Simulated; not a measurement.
# AlGa2N3: a trial structure relaxed, part 2 of 3

Where does this trial cell of AlGa2N3 go when cell and atoms are let free?

DFT PBE, scalar-relativistic, plane waves, PAW. The steps go on from the part before.

### 4 Coarse relaxation

Contents of input.yaml:

```yaml
crystal:
  lattice:
    - [-1.70133527, 1.70133527, 7.21815423]
    - [1.70133527, -1.70133527, 7.21815423]
    - [1.70133527, 1.70133527, -7.21815423]
  atoms:
    - { symbol: Al, position: [0.5, 0.5, 0.0] }
    - { symbol: Ga, position: [0.83333333, 0.83333333, 0.0] }
    - { symbol: Ga, position: [0.16666667, 0.16666667, 0.0] }
    - { symbol: "N", position: [0.0, 0.0, 0.0] }
    - { symbol: "N", position: [0.66666667, 0.66666667, 0.0] }
    - { symbol: "N", position: [0.33333333, 0.33333333, 0.0] }
basis:
  ecutwfc: 420
kpoints:
  mp_grid: { grid: [8, 8, 8] }
hamiltonian:
  xc: pbe
scf:
  occupations: { method: gaussian, width: 0.1 }
  lower_state_search: "off"
output:
  forces: true
  stress: true
  eigenvalues: true
relax:
  adjacent_minimum: "off"
  f_tol: 0.04
  max_steps: 70
  cell: { stress_tol: 0.4 }
```

Command:

```sh
dft run input.yaml --threads 1 --pin off --max-ram 2560MiB --backend cpu --events-out ev --progress --plain --runs-dir out
```

Standard output:

```text
Warning: RAYON_NUM_THREADS=1 ignored (pool sized by the plan → 1); use --threads N
basis.fft_grid_basis auto: the FFT boxes are laid along the combinations [[1, 0, 1], [0, 1, 1], [0, 0, 1]] of the cell's own vectors, 3.403, 3.403 and 7.609 Å long. The dense box has 24×24×54 points. Along the cell's own vectors, as sized, it would have 54×54×54, 5.06 times as many. Of the 16 symmetry operations that the crystal satisfies within crystal.symmetry.tolerance (time reversal apart; of a slab, those that keep its plane) the dense box along the cell's own vectors carries 16, and the one as laid loses 12 of those. basis.fft_grid_basis: typed keeps the cell's own vectors: state it where this run's energies or levels are differenced outside the engine with another run's, or held beside a run that keeps those vectors.
Engine: dft, x86_64-unknown-linux-gnu
Pseudopotentials: kind: paw
Pseudopotential: Al, paw, valence charge 3, recommended cutoff 420 eV (normal), Al.paw
Pseudopotential: Ga, paw, valence charge 13, recommended cutoff 420 eV (normal), Ga.paw
Pseudopotential: N, paw, valence charge 5, recommended cutoff 420 eV (normal), N.paw
Functional definition: PBE
  parameter kappa = 0.804
  parameter beta = 0.06672455060314922
  exchange = pbe_x(kappa = kappa, mu = beta*pi^2/3)
  correlation = pbe_c(beta = beta)
Crystal: 6 atoms, lattice volume = 83.573 Å³
Basis set: ecut = 420 eV, 1649 PW (Γ), FFT grids on a1+a3, a2+a3, a3, exchange–correlation on 48×48×108 points (8 copies of the dense FFT grid, shifted against one another)
Bands: 28, of which v1, the nominal top of the filled ones, is band 22 counted from 1 (21 counted from 0)
Symmetry: 16 space group operations
Space group: I4/mmm (ITA 139), of the structure as read, at distance tolerance 4.4e-5 Å
k-points: 59 of 512
Non-local potential: Al, projectors of the file, l = 0: 2, l = 1: 2, l = 2: 1
Non-local potential: Ga, projectors of the file, l = 0: 2, l = 1: 2, l = 2: 3, l = 3: 1
Non-local potential: N, projectors of the file, l = 0: 2, l = 1: 2, l = 2: 1
PAW form: soft (Blöchl's): semilocal exchange-correlation on the pseudo side does not see the compensation charge
PAW one-centre angular grid: Al, 110 points (default); XC on 64 Gauss nodes
PAW one-centre angular grid: Ga, 590 points (default); XC on 64 Gauss nodes
PAW one-centre angular grid: N, 110 points (default); XC on 64 Gauss nodes
Initial density: superposition of atomic densities (neutral atoms: chi_scale 0, normalization atom), corrected by the library's trained network
Initial wavefunctions: pseudopotential atomic-orbital guess
Functional: x = pbe(κ = 0.804, μ = 0.2195149727645171), c = pbe(β = 0.06672455060314922)
SCF iter   1: F=—  HF=-9253.140038 eV  |F-HF|=—  |Δ(HF+E_count)|=         —  Δρ=1.81e-3  dr2=6.43e-3  ethr=1.77e-3  ⟨swp⟩=5.7  Hψ=7003  notcnv=0
preconditioner: auto → Kerker (q_TF=auto, 2.452 Å⁻¹)  [metal: Δε(μ)=0.087 eV  Ē_g=13.624 eV  σ=0.100 eV  W_gap=0.43  n_scr=20 (ndim 8)  ℏωp=26.9 eV  f_vac=0.000  D(μ)=1.23/eV (n_scr^D=2)]
SCF iter   2: F=—  HF=-9253.138852 eV  |F-HF|=—  |Δ(HF+E_count)|=   1.19e-3  Δρ=8.68e-4  dr2=2.33e-3  ethr=1.46e-5  ⟨swp⟩=1.0  Hψ=2142  notcnv=0
SCF iter   3: F=—  HF=-9253.138782 eV  |F-HF|=—  |Δ(HF+E_count)|=   6.94e-5  Δρ=3.43e-4  dr2=4.08e-4  ethr=5.31e-6  ⟨swp⟩=2.4  Hψ=2893  notcnv=0
SCF iter   4: F=—  HF=-9253.138684 eV  |F-HF|=—  |Δ(HF+E_count)|=   9.84e-5  Δρ=1.88e-4  dr2=1.36e-4  ethr=9.28e-7  ⟨swp⟩=2.0  Hψ=2164  notcnv=0
SCF iter   5: F=—  HF=-9253.138657 eV  |F-HF|=—  |Δ(HF+E_count)|=   2.73e-5  Δρ=7.66e-5  dr2=8.44e-6  ethr=3.09e-7  ⟨swp⟩=2.1  Hψ=1968  notcnv=0
SCF iter   6: F=—  HF=-9253.138706 eV  |F-HF|=—  |Δ(HF+E_count)|=   4.96e-5  Δρ=2.62e-5  dr2=1.23e-6  ethr=1.92e-8  ⟨swp⟩=2.7  Hψ=2963  notcnv=0
SCF iter   7: F=-9253.138706 eV  HF=-9253.138706 eV  |F-HF|=8.74e-9  |Δ(HF+E_count)|=   9.84e-8  Δρ=6.79e-6  dr2=5.77e-8  ethr=2.27e-10  ⟨swp⟩=6.0  Hψ=7577  notcnv=0
SCF 1 converged in 7 iterations: F = -9253.138706 eV  dr2 = 5.77e-8
relax step   1: F+E_penalty+E_count = -9253.13870610 eV  Δ(F+E_penalty+E_count) = +0.000e0 eV  max|allowed force component| = 3.996e-1 eV/Å  Δτ_max = 0.0000 Å  P = -35.149 GPa  Ω = 83.573 Å³  (7 SCF iters, dr2 threshold 1.00e-7 eV, accepted)
Crystal: 6 atoms, lattice volume = 71.975 Å³
Basis set: ecut = 420 eV, 1403 PW (Γ), FFT grids on a1+a3, a2+a3, a3, exchange–correlation on 48×48×108 points (8 copies of the dense FFT grid, shifted against one another)
Initial density: handed on by an earlier stage of this run
Initial wavefunctions: those handed on with the density
iter 1 solved again at ethr=8.41e-4 eV; its pass at ethr=3.10e-3 eV (dr2=3.70e-1 eV) is discarded
SCF iter   1: F=—  HF=-9255.724021 eV  |F-HF|=—  |Δ(HF+E_count)|=         —  Δρ=2.20e-2  dr2=3.73e-1  ethr=8.41e-4  ⟨swp⟩=1.0  Hψ=8267  notcnv=0
preconditioner: auto → Resta (q_TF=auto, 2.513 Å⁻¹)  ε∞=4.9  [insulator: Δε(μ)=0.162 eV  Ē_g=14.665 eV  σ=0.100 eV  W_gap=0.68  n_scr=20 (ndim 8)  ℏωp=29.0 eV  f_vac=0.000  D(μ)=0.16/eV (n_scr^D=0)  ε∞_Penn≈4.9]
SCF iter   2: F=—  HF=-9255.646605 eV  |F-HF|=—  |Δ(HF+E_count)|=   7.74e-2  Δρ=9.13e-3  dr2=6.88e-2  ethr=8.41e-4  ⟨swp⟩=2.3  Hψ=2393  notcnv=0
SCF iter   3: F=—  HF=-9255.631417 eV  |F-HF|=—  |Δ(HF+E_count)|=   1.52e-2  Δρ=2.24e-3  dr2=2.03e-3  ethr=1.56e-4  ⟨swp⟩=2.0  Hψ=2207  notcnv=0
SCF iter   4: F=—  HF=-9255.631256 eV  |F-HF|=—  |Δ(HF+E_count)|=   1.61e-4  Δρ=7.75e-4  dr2=3.65e-4  ethr=4.61e-6  ⟨swp⟩=2.0  Hψ=2467  notcnv=0
SCF iter   5: F=—  HF=-9255.631061 eV  |F-HF|=—  |Δ(HF+E_count)|=   1.94e-4  Δρ=1.78e-4  dr2=1.19e-5  ethr=8.29e-7  ⟨swp⟩=2.0  Hψ=2812  notcnv=0
SCF iter   6: F=-9255.631069 eV  HF=-9255.631069 eV  |F-HF|=1.89e-7  |Δ(HF+E_count)|=   7.62e-6  Δρ=2.27e-5  dr2=2.83e-7  ethr=1.36e-9  ⟨swp⟩=4.3  Hψ=8043  notcnv=0
SCF 2 converged in 6 iterations: F = -9255.631069 eV  dr2 = 2.83e-7
relax step   2: F+E_penalty+E_count = -9255.63106888 eV  Δ(F+E_penalty+E_count) = -2.492e0 eV  max|allowed force component| = 2.739e-1 eV/Å  Δτ_max = 0.0196 Å  P = -31.469 GPa  Ω = 71.975 Å³  energy of the carried Pulay correction = +2.629e-2 eV  (6 SCF iters, dr2 threshold 6.00e-7 eV, accepted)
Crystal: 6 atoms, lattice volume = 61.452 Å³
Basis set: ecut = 420 eV, 1209 PW (Γ), FFT grids on a1+a3, a2+a3, a3, exchange–correlation on 48×48×108 points (8 copies of the dense FFT grid, shifted against one another)
iter 1 solved again at ethr=9.77e-4 eV; its pass at ethr=3.10e-3 eV (dr2=4.30e-1 eV) is discarded
SCF iter   1: F=—  HF=-9257.472983 eV  |F-HF|=—  |Δ(HF+E_count)|=         —  Δρ=2.63e-2  dr2=4.32e-1  ethr=9.77e-4  ⟨swp⟩=1.0  Hψ=8296  notcnv=0
preconditioner: auto → Resta (q_TF=auto, 2.581 Å⁻¹)  ε∞=4.9  [insulator: Δε(μ)=1.037 eV  Ē_g=15.869 eV  σ=0.100 eV  W_gap=1.00  n_scr=20 (ndim 8)  ℏωp=31.4 eV  f_vac=0.000  D(μ)=0.00/eV (n_scr^D=0)  ε∞_Penn≈4.9]
SCF iter   2: F=—  HF=-9257.353418 eV  |F-HF|=—  |Δ(HF+E_count)|=   1.20e-1  Δρ=6.63e-3  dr2=1.65e-2  ethr=9.77e-4  ⟨swp⟩=2.0  Hψ=2610  notcnv=0  defer=2
SCF iter   3: F=—  HF=-9257.351571 eV  |F-HF|=—  |Δ(HF+E_count)|=   1.85e-3  Δρ=3.29e-3  dr2=3.86e-3  ethr=3.76e-5  ⟨swp⟩=1.1  Hψ=1785  notcnv=0  defer=3
SCF iter   4: F=—  HF=-9257.352268 eV  |F-HF|=—  |Δ(HF+E_count)|=   6.97e-4  Δρ=6.45e-4  dr2=1.83e-4  ethr=8.78e-6  ⟨swp⟩=3.0  Hψ=3245  notcnv=0  defer=3
SCF iter   5: F=—  HF=-9257.352116 eV  |F-HF|=—  |Δ(HF+E_count)|=   1.52e-4  Δρ=3.47e-4  dr2=3.57e-5  ethr=4.15e-7  ⟨swp⟩=2.0  Hψ=2870  notcnv=0  defer=3
SCF iter   6: F=—  HF=-9257.352140 eV  |F-HF|=—  |Δ(HF+E_count)|=   2.37e-5  Δρ=6.40e-5  dr2=1.88e-6  ethr=8.11e-8  ⟨swp⟩=2.6  Hψ=3042  notcnv=0  defer=3
SCF iter   7: F=—  HF=-9257.352141 eV  |F-HF|=—  |Δ(HF+E_count)|=   8.90e-7  Δρ=3.35e-5  dr2=7.24e-7  ethr=1.36e-9  ⟨swp⟩=6.0  Hψ=6885  notcnv=0
SCF iter   8: F=-9257.352141 eV  HF=-9257.352141 eV  |F-HF|=2.79e-9  |Δ(HF+E_count)|=   1.03e-7  Δρ=6.78e-6  dr2=2.55e-8  ethr=1.36e-9  ⟨swp⟩=4.6  Hψ=5455  notcnv=0
SCF 3 converged in 8 iterations: F = -9257.352141 eV  dr2 = 2.55e-8
relax step   3: F+E_penalty+E_count = -9257.35214063 eV  Δ(F+E_penalty+E_count) = -1.721e0 eV  max|allowed force component| = 1.854e-1 eV/Å  Δτ_max = 0.0134 Å  P = -16.996 GPa  Ω = 61.452 Å³  energy of the carried Pulay correction = +5.379e-2 eV  (8 SCF iters, dr2 threshold 6.00e-7 eV, accepted)
[... 12 lines left out ...]
relax step   4: F+E_penalty+E_count = -9257.63952520 eV  Δ(F+E_penalty+E_count) = -2.874e-1 eV  max|allowed force component| = 4.674e-1 eV/Å  Δτ_max = 0.0385 Å  P = +7.685 GPa  Ω = 54.194 Å³  energy of the carried Pulay correction = +7.521e-2 eV  (7 SCF iters, dr2 threshold 6.00e-7 eV, accepted)
[... 11 lines left out ...]
relax step   5: F+E_penalty+E_count = -9257.68920911 eV  Δ(F+E_penalty+E_count) = -4.968e-2 eV  max|allowed force component| = 7.035e-2 eV/Å  Δτ_max = 0.0285 Å  P = +0.130 GPa  Ω = 55.915 Å³  energy of the carried Pulay correction = +6.993e-2 eV  (6 SCF iters, dr2 threshold 6.00e-7 eV, accepted)
[... 8 lines left out ...]
relax step   6: F+E_penalty+E_count = -9257.68947461 eV  Δ(F+E_penalty+E_count) = -2.655e-4 eV  max|allowed force component| = 8.698e-3 eV/Å  Δτ_max = 0.0040 Å  P = +0.008 GPa  Ω = 55.947 Å³  energy of the carried Pulay correction = +6.983e-2 eV  (4 SCF iters, dr2 threshold 3.09e-7 eV, accepted)
[... 11 lines left out ...]
relax step   7: F+E_penalty+E_count = -9257.66904551 eV  Δ(F+E_penalty+E_count) = +2.043e-2 eV  max|allowed force component| = 8.594e-3 eV/Å  Δτ_max = 0.0000 Å  P = -0.454 GPa  Ω = 55.947 Å³  stress off target by 5.13e-1 GPa  SCF on the basis re-selected at this cell (its energy is not comparable with the rows above)  (6 SCF iters)
[... 9 lines left out ...]
relax step   8: F+E_penalty+E_count = -9257.66963928 eV  Δ(F+E_penalty+E_count) = -5.938e-4 eV  max|allowed force component| = 2.608e-3 eV/Å  Δτ_max = 0.0009 Å  P = +0.002 GPa  Ω = 55.836 Å³  energy of the carried Pulay correction = +4.085e-4 eV  (4 SCF iters, dr2 threshold 6.00e-7 eV, accepted)
iter 1 solved again at ethr=2.63e-8 eV; its pass at ethr=3.10e-3 eV (dr2=1.16e-5 eV) is discarded
SCF iter   1: F=—  HF=-9257.669205 eV  |F-HF|=—  |Δ(HF+E_count)|=         —  Δρ=1.88e-5  dr2=1.00e-7  ethr=2.63e-8  ⟨swp⟩=3.0  Hψ=11543  notcnv=0
preconditioner: auto → Resta (q_TF=auto, 2.622 Å⁻¹)  ε∞=4.9  [insulator: Δε(μ)=1.256 eV  Ē_g=16.594 eV  σ=0.100 eV  W_gap=1.00  n_scr=20 (ndim 8)  ℏωp=33.0 eV  f_vac=0.000  D(μ)=0.00/eV (n_scr^D=0)  ε∞_Penn≈4.9]
SCF iter   2: F=—  HF=-9257.669305 eV  |F-HF|=—  |Δ(HF+E_count)|=   1.00e-4  Δρ=9.81e-6  dr2=4.13e-8  ethr=2.28e-10  ⟨swp⟩=2.2  Hψ=2960  notcnv=0
SCF iter   3: F=—  HF=-9257.669305 eV  |F-HF|=—  |Δ(HF+E_count)|=   4.71e-9  Δρ=5.35e-6  dr2=9.72e-9  ethr=9.39e-11  ⟨swp⟩=2.4  Hψ=2215  notcnv=0
SCF iter   4: F=-9257.669305 eV  HF=-9257.669305 eV  |F-HF|=9.17e-10  |Δ(HF+E_count)|=   4.41e-9  Δρ=1.58e-6  dr2=1.20e-9  ethr=8.73e-12  ⟨swp⟩=4.8  Hψ=6293  notcnv=0
SCF 9 converged in 4 iterations: F = -9257.669305 eV  dr2 = 1.20e-9
relax step   9: F+E_penalty+E_count = -9257.66930512 eV  Δ(F+E_penalty+E_count) = +3.342e-4 eV  max|allowed force component| = 2.483e-3 eV/Å  Δτ_max = 0.0000 Å  P = -0.007 GPa  Ω = 55.836 Å³  stress off target by 5.26e-2 GPa  SCF on the basis re-selected at this cell (its energy is not comparable with the rows above)  (4 SCF iters)
basis re-selected at this cell: Δ(F+E_penalty+E_count) = +3.342e-4 eV, ΔP = -0.009 GPa vs the last step (what re-selecting the basis moved, of the pressure what is left beyond the Pulay correction that the steps carried, after the strain that the cell walked since its last selection, with what the two solves' SCF thresholds leave and, on support functions, any second-order correction that the steps lacked; it is no measure of the basis error at this ecutwfc). This SCF's stress stands 5.26e-2 GPa from its target on what of the cell is left free (relax.cell.stress_tol is 4.00e-1 GPa) and its largest allowed force component is 2.48e-3 eV/Å (relax.f_tol is 4.00e-2 eV/Å): within both
SCF converged after 4 iterations
Free energy (F): -9257.669305 eV
Harris-Foulkes:  -9257.669305 eV  (|F-HF|=9.17e-10)
Internal energy: -9257.669305 eV  (E = F + TS)
E sigma→0 (E₀):  -9257.669305 eV
Fermi energy:    12.849537 eV
--- Per-component energies (eV) ---
  E_band       = 107.997165
  E_kinetic    = 655.247992
  E_local      = -4175.729482  (includes V_loc(G=0)·N_el)
  E_nonlocal   = 1008.404147
  E_hartree    = 1953.530898
  E_xc         = -359.077418
  E_vxc        = -376.479442  (∫ρ·V_xc dr)
  E_paw        = -4842.566361  (= ΣΔE_a)
  E_vpaw       = -910.508316  (= ΣTr[D̂ρ^β])
  E_aug_tail   = -0.000132  (compensation charges beyond the density's cutoff)
  E_ewald      = -3497.478949
  E_smearing   = -0.000000  (= −TS)
  E_closure    = -0.000000  (closes the sum)
  Σ components = -9257.669305   (vs F -9257.669305, Δ=0.00e0)
--- Forces (eV/Å), atoms counted from 1 ---
  atom   1  Al     0.00000000    -0.00000000     0.00000000
  atom   2  Ga    -0.00000000    -0.00000000     0.00022621
  atom   3  Ga     0.00000000    -0.00000000    -0.00022621
  atom   4  N      0.00000000     0.00000000     0.00000000
  atom   5  N      0.00000000     0.00000000     0.00248307
  atom   6  N      0.00000000     0.00000000    -0.00248307
  max |Σ_I F_I| component: 1.71e-18 eV/Å
--- Stress (GPa, compression-positive) ---
       -0.036960       0.000000      -0.000000
        0.000000      -0.036960       0.000000
       -0.000000       0.000000       0.052638
  P = ⅓ Tr σ = -0.0071 GPa (-0.071 kbar)
--- Band table (eV; the first three rows and the last of 59) ---
  k-point 0: bands = ["-4.9859", "-3.6306", "-2.8967", "-1.9882", "-1.9008", "-1.7796", "-1.7796", "-1.7203", "-1.6680", "-1.6528", "-1.6528", "-1.1066", "-0.9255", "6.8015", "7.4086", "9.7534", "9.7534", "9.9062", "9.9062", "11.7965", "11.8250", "11.8250", "14.6947", "14.9394", "16.8185", "18.9489", "20.9102", "22.1641"]
  k-point 1: bands = ["-4.5911", "-3.3844", "-2.7209", "-1.9469", "-1.8667", "-1.8059", "-1.7999", "-1.7960", "-1.7358", "-1.7219", "-1.6581", "-1.0002", "-0.8354", "6.4803", "6.6054", "9.0265", "9.0829", "10.0048", "10.1927", "10.4315", "11.3907", "11.4140", "16.3851", "16.4102", "18.0684", "20.2235", "21.3658", "21.4283"]
  k-point 2: bands = ["-3.6805", "-3.0419", "-2.4312", "-1.8890", "-1.8758", "-1.8665", "-1.7870", "-1.7802", "-1.7776", "-1.7075", "-1.6641", "-0.6531", "-0.3654", "5.7673", "6.0816", "7.5547", "7.5949", "8.4429", "10.4516", "10.4583", "10.4629", "10.8469", "17.2283", "17.6889", "18.8472", "20.5384", "20.7740", "20.9776"]
  k-point 58: bands = ["-4.4392", "-4.2461", "-3.1477", "-1.9891", "-1.8999", "-1.8122", "-1.7872", "-1.7872", "-1.7202", "-1.6682", "-1.6445", "-1.6445", "0.6599", "5.1372", "9.2634", "9.2634", "9.6761", "9.8197", "10.8762", "10.8762", "11.3272", "11.3272", "13.5358", "17.0592", "18.0719", "18.7256", "22.2879", "22.6701"]
--- Relaxed structure (7 steps of the walk, 7 accepted, 2 SCFs on fresh bases) ---
  F+E_penalty+E_count = -9257.66930512 eV   max|allowed force component| = 2.483e-3 eV/Å   (the final SCF, on the basis selected at the relaxed cell)
  cell:  # Å, volume = 55.8364 Å³
    - [-1.4863967547948123, 1.4863967547948123, 6.318124601343874]
    - [1.4863967547948123, -1.4863967547948123, 6.318124601343874]
    - [1.4863967547948123, 1.4863967547948123, -6.318124601343874]
  atoms:
    - { symbol: Al, position: [0.49999999999999994, 0.49999999999999994, -4.514306733457625e-35] }
    - { symbol: Ga, position: [0.8342148684597235, 0.8342148684597235, 2.0697913672678613e-34] }
    - { symbol: Ga, position: [0.16578513154027621, 0.16578513154027621, 2.4701747294742947e-34] }
    - { symbol: N, position: [-1.1891221668788856e-19, -1.1891221668788847e-19, 5.066780227291748e-37] }
    - { symbol: N, position: [0.6633475094872144, 0.6633475094872144, -4.24489483915721e-34] }
    - { symbol: N, position: [0.3366524905127855, 0.3366524905127855, -5.171948217471682e-35] }
```

Run time: 2.4 min. Hardware: 1 thread of Intel Xeon at 2.50GHz (Skylake/Cascade Lake), shared host; peak memory 0.45 GiB.

Step by step:

| step | energy from step 1 (eV/cell) | largest force component (eV/Å) | pressure (GPa) | volume (Å³) |
| --- | --- | --- | --- | --- |
| 1 | 0.0000 | 0.3996 | -35.15 | 83.57 |
| 2 | -2.4924 | 0.2739 | -31.47 | 71.97 |
| 3 | -4.2134 | 0.1854 | -17.00 | 61.45 |
| 4 | -4.5008 | 0.4674 | 7.69 | 54.19 |
| 5 | -4.5505 | 0.0704 | 0.13 | 55.91 |
| 6 | -4.5508 | 0.0087 | 0.01 | 55.95 |
| 7 | -4.5303 | 0.0086 | -0.45 | 55.95 |
| 8 | -4.5309 | 0.0026 | 0.00 | 55.84 |
| 9 | -4.5306 | 0.0025 | -0.01 | 55.84 |

Step 1 is the start. Steps 7, 9 each repeat the geometry before them on a plane-wave basis chosen anew, so the energy can jump there without any move.

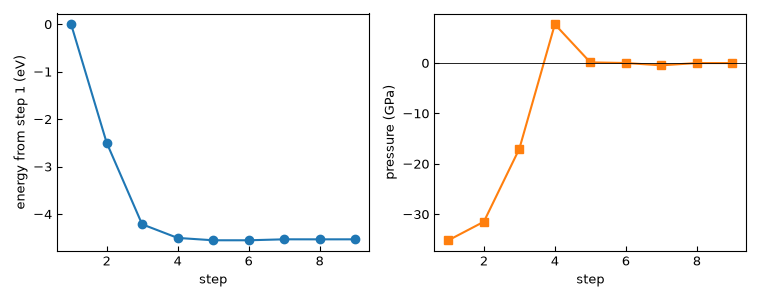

Energy and pressure along the relaxation.

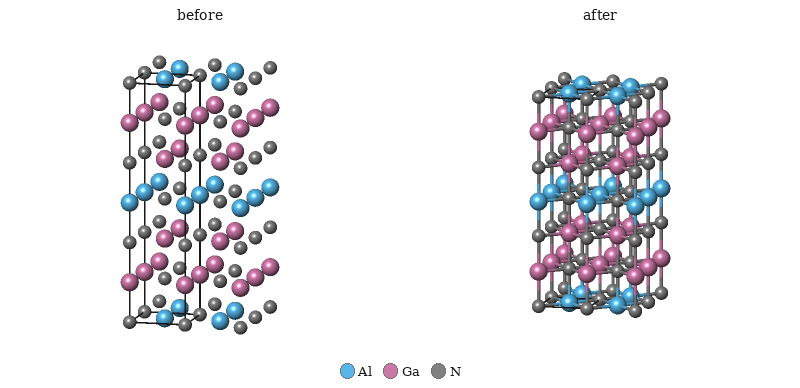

Before and after, at one scale.

Lengths and angles in the start's conventional setting:

|  | before | after | change |
| --- | --- | --- | --- |
| a (Å) | 3.403 | 2.973 | -12.6 % |
| b (Å) | 3.403 | 2.973 | -12.6 % |
| c (Å) | 14.436 | 12.636 | -12.5 % |
| volume (Å³/atom) | 13.93 | 9.31 | -33.2 % |
| shortest distance (Å) | 2.406 | 2.064 | -14.2 % |
| space group (0.01 Å) | I4/mmm | I4/mmm | same |

Forces and stress were held to the start's 16 operations: a distortion of lower symmetry was not tested.

(Part 2 of 3 ends here.)
